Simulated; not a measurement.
Single-point calculation, with input and output: TmO

TmO (2 atoms in the cell), computed with DFT, PBE, plane waves, PAW, Ueff = 6 eV on Tm f.

The structure was built on a prototype by a generator; it need not be a known phase. The run did not end well.

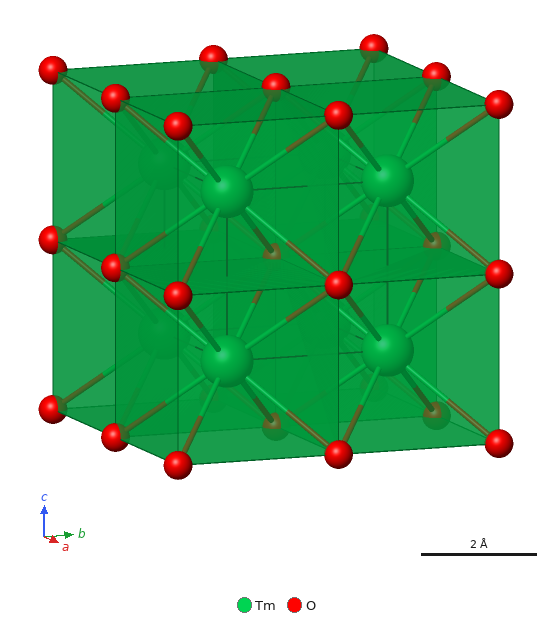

Figure 1. The structure as given in the input (polyhedral view of the cell of the calculation, seen slightly off an axis; polyhedra are completed across the faces of the cell). An atom can appear more than once, as a periodic image.

**Input file**
```yaml
crystal:
  lattice:
    - [3.0141550848, 0.0, 0.0]
    - [0.0, 3.0141550848, 0.0]
    - [0.0, 0.0, 3.0141550848]
  atoms:
    - { symbol: Tm, position: [0.0, 0.0, 0.0], spin: 1.0 }
    - { symbol: O, position: [0.5, 0.5, 0.5] }
  symmetry: { detect: false }
basis:
  ecutwfc: 420
  ecutrho_ratio: 4
kpoints:
  mp_grid: { grid: [10, 10, 10] }
hamiltonian:
  xc: pbe
  hubbard: { sites: [{ species: Tm, l: f, u_eff: 6.0 }] }
scf:
  occupations: { method: gaussian, width: 0.05 }
output:
  forces: true
  stress: true
  write_density: true
  write_potential: true
  elf: true
  volumetric_format: npy
magnetization:
  spin_polarized: true
```

Run on 2 threads of Arm Neoverse V2, 24 GiB of memory available, shared host.

Command:
```bash
dft run input.yaml --threads 2 --pin off --max-ram 2662MiB --backend cpu --events-out ev --progress --plain --runs-dir out
```

**Output**
```
Tm: projections on atomic orbitals take those of the free atom [Kr 4d10] 4f13 5s2 5p6 5d0 6s2, of charge +0.00 (hamiltonian.pseudopotentials.projection_atoms); the dataset's partial waves leave at most 2.0e-4 of an orbital's norm unspanned inside its sphere
O: projections on atomic orbitals take those of the free atom [He] 2s2 2p4, of charge +0.00 (hamiltonian.pseudopotentials.projection_atoms); the dataset's partial waves leave at most 1.9e-8 of an orbital's norm unspanned inside its sphere
Engine: dft, aarch64-unknown-linux-gnu
Pseudopotentials: kind: paw
Pseudopotential: Tm, paw, valence charge 23, recommended cutoff 420 eV (normal), Tm.paw
Pseudopotential: O, paw, valence charge 6, recommended cutoff 420 eV (normal), O.paw
Functional definition: PBE
  parameter kappa = 0.804
  parameter beta = 0.06672455060314922
  exchange = pbe_x(kappa = kappa, mu = beta*pi^2/3)
  correlation = pbe_c(beta = beta)
Crystal: 2 atoms, lattice volume = 27.384 Å³
Basis set: ecut = 420 eV, 515 PW (Γ), exchange–correlation on 48×48×48 points (8 copies of the dense FFT grid, shifted against one another)
Bands: 22, of which v1, the nominal top of the filled ones, is band 15 counted from 1 (14 counted from 0)
Symmetry: 1 space group operations
k-points: 504 of 1000 (time reversal used)
Non-local potential: Tm, projectors of the file, l = 0: 3, l = 1: 2, l = 2: 2, l = 3: 3
Non-local potential: O, projectors of the file, l = 0: 2, l = 1: 2, l = 2: 1
PAW form: soft (Blöchl's): semilocal exchange-correlation on the pseudo side does not see the compensation charge
PAW one-centre angular grid: Tm, 590 points (default); XC on 64 Gauss nodes
PAW one-centre angular grid: O, 110 points (default); XC on 64 Gauss nodes
Initial density: superposition of atomic densities (chi_scale 0.1, normalization cell, long waves kept (reshape's long-wave potential 0.00 eV rms))
Initial wavefunctions: pseudopotential atomic-orbital guess
Functional: x = pbe(κ = 0.804, μ = 0.2195149727645171), c = pbe(β = 0.06672455060314922)
SCF iter   1: F=—  HF=-13481.393794 eV  |F-HF|=—  |Δ(HF+E_count)|=         —  Δρ=1.33e-1 (↑7.69e-2 ↓1.33e-1)  dr2=8.83e0  dr2_m=9.82e-1  M=0.962 μB ∫|m|=1.007 μB  β_m=0.30  ethr=3.10e-3  ⟨swp⟩=5.9  Hψ=113441  notcnv=0  defer=72
preconditioner: auto → none  [insulator: Δε(μ)=0.150 eV  Ē_g=16.869 eV  σ=0.050 eV  W_gap=0.57  n_scr=6 (ndim 8)  ℏωp=36.9 eV  f_vac=0.000  D(μ)=0.19/eV (n_scr^D=0)  ε∞_Penn≈5.8]
SCF iter   2: F=—  HF=-13480.370693 eV  |F-HF|=—  |Δ(HF+E_count)|=    1.02e0  Δρ=6.33e-2 (↑6.33e-2 ↓5.48e-2)  dr2=8.65e-1  dr2_m=6.71e-1  M=0.953 μB ∫|m|=0.965 μB  β_m=0.29  ethr=3.10e-3  ⟨swp⟩=2.6  Hψ=57997  notcnv=0  defer=3
SCF iter   3: F=—  HF=-13480.181970 eV  |F-HF|=—  |Δ(HF+E_count)|=   1.89e-1  Δρ=4.56e-2 (↑1.94e-2 ↓4.56e-2)  dr2=2.56e-1  dr2_m=2.40e-1  M=0.990 μB ∫|m|=1.008 μB  β_m=0.46  ethr=2.98e-3  ⟨swp⟩=2.5  Hψ=44966  notcnv=0  defer=1
SCF iter   4: F=—  HF=-13480.610984 eV  |F-HF|=—  |Δ(HF+E_count)|=   4.29e-1  Δρ=1.83e-2 (↑1.83e-2 ↓1.43e-2)  dr2=1.79e-1  dr2_m=1.09e-2  M=1.000 μB ∫|m|=1.020 μB  β_m=0.36  ethr=8.83e-4  ⟨swp⟩=2.5  Hψ=50146  notcnv=0
SCF iter   5: F=—  HF=-13480.550881 eV  |F-HF|=—  |Δ(HF+E_count)|=   6.01e-2  Δρ=5.03e-3 (↑4.80e-3 ↓5.03e-3)  dr2=1.52e-2  dr2_m=1.69e-4  M=1.000 μB ∫|m|=1.020 μB  β_m=0.52  ethr=6.17e-4  ⟨swp⟩=2.4  Hψ=44053  notcnv=0
SCF iter   6: F=—  HF=-13480.581329 eV  |F-HF|=—  |Δ(HF+E_count)|=   3.04e-2  Δρ=4.22e-3 (↑4.22e-3 ↓1.53e-3)  dr2=4.05e-3  dr2_m=1.06e-3  M=1.000 μB ∫|m|=1.017 μB  β_m=0.76  ethr=5.24e-5  ⟨swp⟩=2.4  Hψ=43555  notcnv=0
SCF iter   7: F=—  HF=-13480.586210 eV  |F-HF|=—  |Δ(HF+E_count)|=   4.88e-3  Δρ=1.88e-3 (↑1.88e-3 ↓7.99e-4)  dr2=1.38e-3  dr2_m=1.56e-4  M=1.000 μB ∫|m|=1.014 μB  β_m=0.77  ethr=1.40e-5  ⟨swp⟩=2.6  Hψ=39992  notcnv=0
SCF iter   8: F=—  HF=-13480.586257 eV  |F-HF|=—  |Δ(HF+E_count)|=   4.72e-5  Δρ=7.27e-4 (↑7.27e-4 ↓5.03e-4)  dr2=3.22e-4  dr2_m=4.96e-6  M=1.000 μB ∫|m|=1.013 μB  β_m=0.88  ethr=4.76e-6  ⟨swp⟩=2.3  Hψ=31346  notcnv=0
SCF iter   9: F=—  HF=-13480.586251 eV  |F-HF|=—  |Δ(HF+E_count)|=   5.57e-6  Δρ=1.42e-4 (↑1.42e-4 ↓1.23e-4)  dr2=1.07e-5  dr2_m=8.22e-8  M=1.000 μB ∫|m|=1.012 μB  β_m=0.86  ethr=1.11e-6  ⟨swp⟩=2.1  Hψ=37750  notcnv=0
```

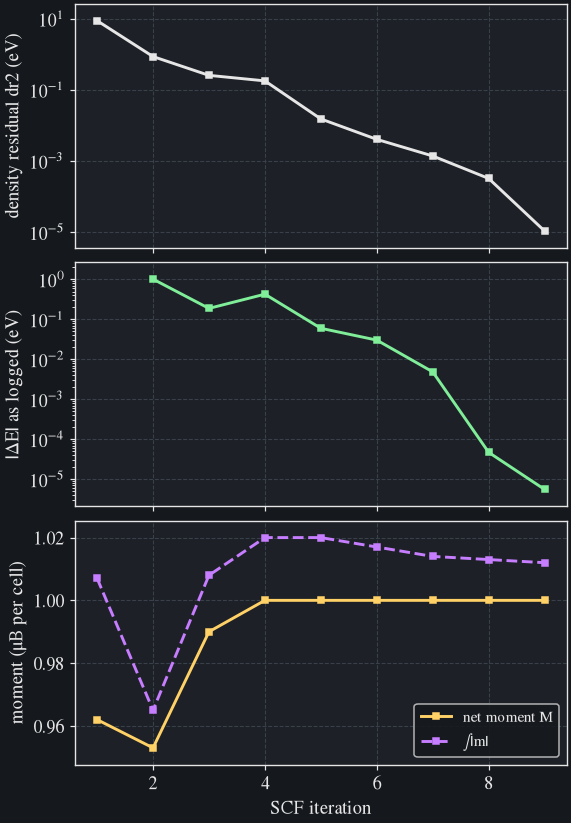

Figure 2. Convergence of the self-consistent field: density residual dr2, size of the energy change and magnetic moment against the SCF iteration. The run ended after 9 iterations. The net moment stays at 1.0 μB per cell.

```
Error: SIGTERM received: cancelled by the caller after 9 completed SCF iterations
```

**What the run reported**

```tsv
quantity	value
outcome	stopped at the time limit
space group (tolerance 0.01 Å)	Pm-3m (221)
wall time	62 s (CPU time 1.9 min)
peak memory	0.81 GiB
```

**What went wrong**

Settings chosen away from the usual ones: crystal.symmetry = {"detect": false}. The run was cut off by its time limit, so the output is incomplete. Warnings of the run: cancelled by the caller after 9 completed SCF iterations.
